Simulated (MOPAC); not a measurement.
CH$_{6}$N$_{2}$Si: geometry relaxation

System: CH$_{6}$N$_{2}$Si, multiplicity 3.
Method: PM6-D3, unrestricted, dispersion D3, COSMO solvent toluene (MOPAC 23.2.5).

The geometry comes from this level: GFN2-xTB.

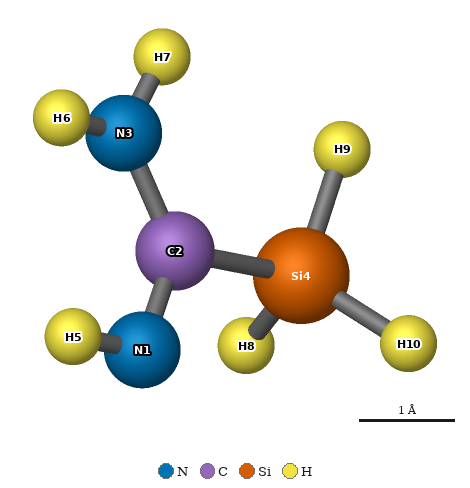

Figure 1. The input geometry (ball-and-stick view, seen at a tilt; atoms are numbered from 1 in the order of the input). Bond lengths as drawn: C–N 1.27 to 1.36 Å, C–Si 1.90 Å, H–N 1.00 to 1.02 Å and H–Si 1.46 to 1.47 Å.

### Input file (calc.mop)
```
PM6-D3 EF CYCLES=100 TRIPLET EPS=2.37 UHF GNORM=20 AUX(PRECISION=6) T=10M THREADS=1
CH6N2Si charge 0

N     0.000000  0    0.000000  0    0.000000  0   0   0   0
C     1.266749  1    0.000000  0    0.000000  0   1   0   0
N     1.364022  1  125.103450  1    0.000000  0   2   1   0
Si    1.899670  1  115.337440  1 -177.495290  1   2   1   3
H     1.022086  1  115.170950  1   -1.482910  1   1   2   3
H     1.009678  1  119.951270  1    7.257750  1   3   2   1
H     1.003920  1  117.438470  1 -164.805870  1   3   6   2
H     1.461313  1  109.151810  1   70.897700  1   4   2   1
H     1.473241  1  109.120560  1 -117.302780  1   4   8   2
H     1.458633  1  111.656020  1 -121.920090  1   4   8   9
```

Hardware: 1 thread of Arm Neoverse N1, 54 GiB of memory available, shared host.

Launch command:
```bash
mopac calc.mop
```

### Output
```
MOPAC v23.2.5
PM6-D3 CALCULATION RESULTS

 *  PM6-D3     - CORRECT DISPERSION USING D3 METHOD
 *  TRIPLET    - SPIN STATE DEFINED AS A TRIPLET
 *  UHF        - UNRESTRICTED HARTREE-FOCK CALCULATION
 *  EPS=2.37   - USE COSMO IMPLICIT SOLVATION MODEL
 *  EF         - USE EF ROUTINE FOR MINIMUM SEARCH
 *  THREADS=1  - MULTI-THREADING NOT USED
 *  CYCLES=    - DO A MAXIMUM OF 100 STEPS
 *  GNORM      - EXIT WHEN GRADIENT NORM DROPS BELOW 20.000
 *  AUX        - OUTPUT AUXILIARY INFORMATION
PM6-D3 EF CYCLES=100 TRIPLET EPS=2.37 UHF GNORM=20 AUX(PRECISION=6) T=10M THREADS=1
 CH6N2Si charge 0

  ATOM    CHEMICAL      BOND LENGTH      BOND ANGLE     TWIST ANGLE
 NUMBER    SYMBOL       (ANGSTROMS)      (DEGREES)       (DEGREES)
   (I)                     NA:I           NB:NA:I       NC:NB:NA:I       NA    NB    NC
     1       N          0.00000000       0.0000000       0.0000000        0     0     0
     2       C          1.26674900  *    0.0000000       0.0000000        1     0     0
     3       N          1.36402200  *  125.1034500  *    0.0000000        2     1     0
     4      Si          1.89967000  *  115.3374400  * -177.4952900  *     2     1     3
     5       H          1.02208600  *  115.1709500  *   -1.4829100  *     1     2     3
     6       H          1.00967800  *  119.9512700  *    7.2577500  *     3     2     1
     7       H          1.00392000  *  117.4384700  * -164.8058700  *     3     6     2
     8       H          1.46131300  *  109.1518100  *   70.8977000  *     4     2     1
     9       H          1.47324100  *  109.1205600  * -117.3027800  *     4     8     2
    10       H          1.45863300  *  111.6560200  * -121.9200900  *     4     8     9

          CARTESIAN COORDINATES

    NO.       ATOM           X           Y           Z

     1         N          0.0000      0.0000      0.0000
     2         C          1.2667      0.0000      0.0000
     3         N          2.0511      1.1159      0.0000
     4        Si          2.0797     -1.7153     -0.0750
     5         H         -0.4347      0.9247      0.0239
     6         H          1.6310      2.0274      0.1105
     7         H          3.0446      1.0460      0.1268
     8         H          1.8766     -2.2843     -1.4056
     9         H          3.5232     -1.5339      0.1570
    10         H          1.5075     -2.5622      0.9657

           Empirical Formula: C H6 N2 Si  =    10 atoms

      MOLECULAR POINT GROUP   :   C1

 TRIPLET STATE CALCULATION

          UHF CALCULATION, NO. OF ALPHA ELECTRONS =   13
                           NO. OF BETA  ELECTRONS =   11

          Geometry optimization using EF

          DIAGONAL MATRIX USED AS START HESSIAN
```

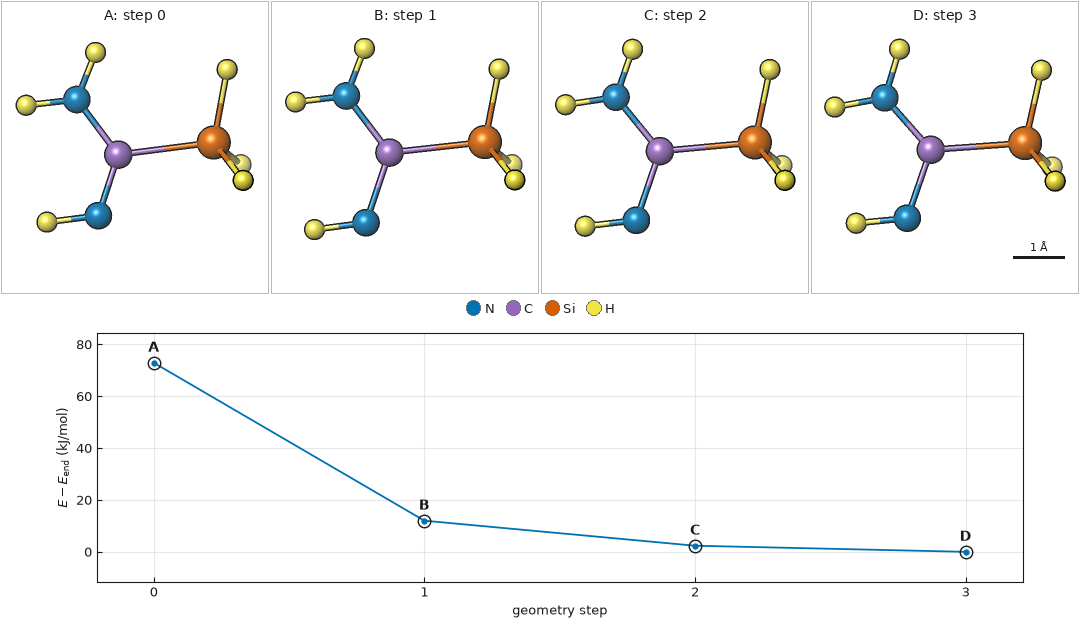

Figure 2. Frames of the relaxation (ball-and-stick view, seen on its broad side) above the curves, on which the letters mark them (steps are counted from 0).

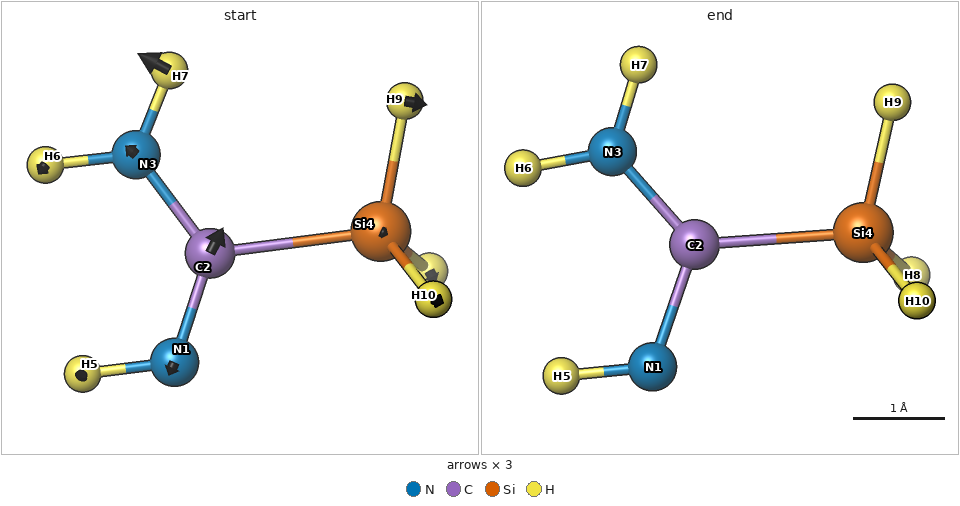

Figure 3. Before (left) and after (right) the relaxation, at one scale (ball-and-stick view, seen on its broad side). The black arrows give the displacements, magnified 3 times. After 3 geometry steps the energy has fallen by 72.9 kJ/mol. H7 moves most after the best rigid fit: 0.14 Å. Largest moves by element: H 0.14 Å, C 0.11 Å, N 0.05 Å, Si 0.03 Å. Among the contacts that change: N1–C2 1.267 → 1.428 Å, C2–Si4 1.900 → 1.867 Å, Si4–H10 1.459 → 1.477 Å, N1–H5 1.022 → 1.012 Å. Among the angles that change: N3–C2–Si4 119.5° → 127.3°, N1–C2–N3 125.1° → 119.6°, N1–C2–Si4 115.3° → 113.0°. (Atoms are counted from 1 in the order of the input.)

```
 CYCLE:     1 TIME:   0.023 TIME LEFT: 10.00M  GRAD.:   226.005 HEAT:  74.15252
 CYCLE:     2 TIME:   0.008 TIME LEFT: 10.00M  GRAD.:    64.198 HEAT:  59.59208
 CYCLE:     3 TIME:   0.008 TIME LEFT: 10.00M  GRAD.:    22.610 HEAT:  57.28440
 CYCLE:     4 TIME:   0.008 TIME LEFT: 10.00M  GRAD.:    10.422 HEAT:  56.72125

     GRADIENT = 10.42241 IS LESS THAN CUTOFF = 20.00000

 -------------------------------------------------------------------------------
 PM6-D3 EF CYCLES=100 TRIPLET EPS=2.37 UHF GNORM=20 AUX(PRECISION=6) T=10M THREADS=1
 CH6N2Si charge 0

     GEOMETRY OPTIMISED USING EIGENVECTOR FOLLOWING (EF).
     SCF FIELD WAS ACHIEVED

                              PM6-D3 CALCULATION

          FINAL HEAT OF FORMATION =         56.72084 KCAL/MOL =     237.32001 KJ/MOL
          VAN DER WAALS AREA      =        120.91 SQUARE ANGSTROMS

          DIELECTRIC ENERGY       =         -0.25135 EV
          COSMO AREA              =        120.91 SQUARE ANGSTROMS
          COSMO VOLUME            =        109.81 CUBIC ANGSTROMS

          GRADIENT NORM           =         10.42241          =       3.29585 PER ATOM
          IONIZATION POTENTIAL    =          7.659735 EV
          ALPHA SOMO LUMO (EV)    =         -7.660  0.482
          BETA  SOMO LUMO (EV)    =        -10.141 -0.953
          NO. OF ALPHA ELECTRONS  =         13
          NO. OF BETA  ELECTRONS  =         11
          MOLECULAR WEIGHT        =         74.1573         POINT GROUP:  C1

          MOLECULAR DIMENSIONS (Angstroms)

            Atom       Atom       Distance
            H     9    H     5     4.74174
            H     7    H    10     4.11507
            H     8    H     6     2.29592

          SCF CALCULATIONS        =          6

          WALL-CLOCK TIME         =      0.062 SECONDS
          COMPUTATION TIME        =      0.061 SECONDS

       FINAL  POINT  AND  DERIVATIVES

   PARAMETER     ATOM    TYPE            VALUE        GRADIENT
      1          2  C    BOND            1.428011     -6.015203  KCAL/ANGSTROM
      2          3  N    BOND            1.371730     -6.181806  KCAL/ANGSTROM
      3          3  N    ANGLE         119.614755      2.078551  KCAL/RADIAN
      4          4 Si    BOND            1.866898      3.021563  KCAL/ANGSTROM
      5          4 Si    ANGLE         113.021566      1.310471  KCAL/RADIAN
      6          4 Si    DIHEDRAL     -177.562978      0.202410  KCAL/RADIAN
      7          5  H    BOND            1.011753     -1.449481  KCAL/ANGSTROM
      8          5  H    ANGLE         114.502784      1.466071  KCAL/RADIAN
      9          5  H    DIHEDRAL        0.125866     -1.608856  KCAL/RADIAN
     10          6  H    BOND            1.006870     -0.612744  KCAL/ANGSTROM
     11          6  H    ANGLE         120.479246     -1.370736  KCAL/RADIAN
     12          6  H    DIHEDRAL        7.392018     -0.382350  KCAL/RADIAN
     13          7  H    BOND            1.005666     -0.290833  KCAL/ANGSTROM
     14          7  H    ANGLE         116.652151      1.276724  KCAL/RADIAN
     15          7  H    DIHEDRAL     -165.348181      0.586205  KCAL/RADIAN
     16          8  H    BOND            1.477770     -1.079933  KCAL/ANGSTROM
     17          8  H    ANGLE         109.762622     -1.150342  KCAL/RADIAN
     18          8  H    DIHEDRAL       70.606500      0.456500  KCAL/RADIAN
     19          9  H    BOND            1.481124     -0.661289  KCAL/ANGSTROM
     20          9  H    ANGLE         108.958217      1.030469  KCAL/RADIAN
     21          9  H    DIHEDRAL     -116.349134      1.098258  KCAL/RADIAN
     22         10  H    BOND            1.477092     -1.186402  KCAL/ANGSTROM
     23         10  H    ANGLE         111.149888      0.902148  KCAL/RADIAN
     24         10  H    DIHEDRAL     -120.036488     -0.313687  KCAL/RADIAN

  ATOM    CHEMICAL      BOND LENGTH      BOND ANGLE     TWIST ANGLE
 NUMBER    SYMBOL       (ANGSTROMS)      (DEGREES)       (DEGREES)
   (I)                     NA:I           NB:NA:I       NC:NB:NA:I       NA    NB    NC
     1       N          0.00000000       0.0000000       0.0000000        0     0     0
     2       C          1.42801090  *    0.0000000       0.0000000        1     0     0
     3       N          1.37172979  *  119.6147550  *    0.0000000        2     1     0
     4      Si          1.86689770  *  113.0215662  * -177.5629778  *     2     1     3
     5       H          1.01175267  *  114.5027842  *    0.1258664  *     1     2     3
     6       H          1.00686986  *  120.4792457  *    7.3920177  *     3     2     1
     7       H          1.00566611  *  116.6521512  * -165.3481805  *     3     6     2
     8       H          1.47777040  *  109.7626225  *   70.6065003  *     4     2     1
     9       H          1.48112412  *  108.9582167  * -116.3491344  *     4     8     2
    10       H          1.47709241  *  111.1498876  * -120.0364881  *     4     8     9

                             CARTESIAN COORDINATES

   1    N        0.000000000     0.000000000     0.000000000
   2    C        1.428010899     0.000000000     0.000000000
   3    N        2.105872804     1.192537575     0.000000000
   4   Si        2.158112735    -1.716659690    -0.073060573
   5    H       -0.419611733     0.920633132    -0.002022435
   6    H        1.610138707     2.061773476     0.111640368
   7    H        3.104014265     1.224000016     0.118693141
   8    H        1.928502736    -2.300773955    -1.410930200
   9    H        3.615671404    -1.565287582     0.142201778
  10    H        1.604451364    -2.581867763     0.988389402

           Empirical Formula: C H6 N2 Si  =    10 atoms

      MOLECULAR POINT GROUP   :   C1

          ALPHA EIGENVALUES
 -32.69157 -28.95072 -21.81589 -18.94048 -18.11346 -16.86650 -14.36304 -11.92338
 -11.89114 -11.51823 -11.33793 -11.08095  -7.65974   0.48203   1.19714   1.25691
   1.59069   2.18688   2.60805   2.96635   3.83893   4.62811   4.76676   4.87947
   5.63741   6.14000   6.44085

           BETA EIGENVALUES
 -31.69503 -27.14197 -21.30847 -18.61202 -17.77809 -16.48237 -11.99745 -11.46911
 -11.40249 -10.81651 -10.14137  -0.95278   0.51980   1.13357   1.30160   1.68971
   1.71422   2.89852   3.13456   3.31690   4.46861   4.73311   4.82068   4.88409
   6.08054   6.48961   6.87943

              NET ATOMIC CHARGES AND DIPOLE CONTRIBUTIONS

  ATOM NO.   TYPE          CHARGE      No. of ELECS.   s-Pop       p-Pop       d-Pop
    1          N          -0.329394        5.3294     1.73485     3.59454
    2          C          -0.378313        4.3783     1.12965     3.24866
    3          N          -0.215405        5.2154     1.43393     3.78148
    4         Si           0.204798        3.7952     1.20768     1.98938     0.59814
    5          H           0.201833        0.7982     0.79817
    6          H           0.242864        0.7571     0.75714
    7          H           0.260614        0.7394     0.73939
    8          H           0.005530        0.9945     0.99447
    9          H           0.000955        0.9990     0.99905
   10          H           0.006518        0.9935     0.99348
 DIPOLE           X         Y         Z       TOTAL
 POINT-CHG.     2.824     1.758     0.199     3.333
 HYBRID        -0.384     2.455     0.207     2.494
 SUM            2.440     4.213     0.406     4.886

          ATOMIC ORBITAL ELECTRON POPULATIONS

     Atom    s        px        py        pz      x^2-y^2     xz        z^2       yz        xy
    1  N   1.73485   1.14484   1.38292   1.06679
    2  C   1.12965   0.91234   0.99229   1.34403
    3  N   1.43393   1.16953   1.12833   1.48361
    4 Si   1.20768   0.67143   0.56832   0.74963   0.16851   0.04131   0.13183   0.20034   0.05615
    5  H   0.79817
    6  H   0.75714
    7  H   0.73939
    8  H   0.99447
    9  H   0.99905
   10  H   0.99348

                    (SZ)    =    1.000000
                    (S**2)  =    2.007568

          ATOMIC ORBITAL SPIN POPULATIONS

    Atom   Total    s     px     py     pz   x^2-y^2  xz     z^2    yz     xy
         Atomic
    1  N  1.0155  0.029  0.027  0.028  0.931
    2  C  0.4805  0.004 -0.029 -0.008  0.514
    3  N  0.5671  0.033  0.026  0.023  0.485
    4 Si  0.0330 -0.002 -0.001 -0.008  0.004 -0.003  0.002 -0.000  0.041 -0.001
    5  H -0.0465 -0.047
    6  H -0.0265 -0.027
    7  H -0.0278 -0.028
    8  H  0.0042  0.004
    9  H -0.0022 -0.002
   10  H  0.0028  0.003

 *                    *
 * JOB ENDED NORMALLY *
 *                    *

 TOTAL JOB TIME:             0.06 SECONDS

 == MOPAC DONE ==
```

### Trajectory as extended XYZ (Å, eV, eV/Å), 4 frames, from step=0 to step=3
```
10
Properties=species:S:1:pos:R:3 step=0 energy=3.21556
N     0.0000    0.0000    0.0000
C     1.2667    0.0000    0.0000
N     2.0511    1.1159    0.0000
Si    2.0797   -1.7153   -0.0750
H    -0.4347    0.9247    0.0239
H     1.6310    2.0274    0.1105
H     3.0446    1.0460    0.1268
H     1.8766   -2.2843   -1.4056
H     3.5232   -1.5339    0.1570
H     1.5075   -2.5622    0.9657
10
Properties=species:S:1:pos:R:3 step=1 energy=2.58416
N     0.0000    0.0000    0.0000
C     1.4592    0.0000    0.0000
N     2.2526    1.1627    0.0000
Si    2.2547   -1.7182   -0.0747
H    -0.4498    0.9210    0.0161
H     1.8201    2.0697    0.1114
H     3.2507    1.1151    0.1219
H     2.0457   -2.2917   -1.4096
H     3.7025   -1.5391    0.1520
H     1.6944   -2.5772    0.9729
10
Properties=species:S:1:pos:R:3 step=2 energy=2.48409
N     0.0000    0.0000    0.0000
C     1.4416    0.0000    0.0000
N     2.1718    1.1657    0.0000
Si    2.2083   -1.7164   -0.0745
H    -0.4359    0.9193    0.0091
H     1.7089    2.0537    0.1108
H     3.1691    1.1537    0.1223
H     1.9910   -2.2935   -1.4115
H     3.6600   -1.5457    0.1476
H     1.6547   -2.5812    0.9790
10
Properties=species:S:1:pos:R:3 step=3 energy=2.45967
N     0.0000    0.0000    0.0000
C     1.4280    0.0000    0.0000
N     2.1059    1.1925    0.0000
Si    2.1581   -1.7167   -0.0731
H    -0.4196    0.9206   -0.0020
H     1.6101    2.0618    0.1116
H     3.1040    1.2240    0.1187
H     1.9285   -2.3008   -1.4109
H     3.6157   -1.5653    0.1422
H     1.6045   -2.5819    0.9884
```

### Key numbers

| quantity | value |
| --- | --- |
| outcome | converged |
| heat of formation | 56.72 kcal/mol |
| basis functions | 27 |
| ⟨S²⟩ | 2.008 |
| dipole moment | 4.89 D |
| peak memory | 0.12 GiB |

### Notes

These settings are looser than, or depart from, a standard set-up, so the numbers are not reference values for this system. MOPAC's energies along a path are heats of formation.
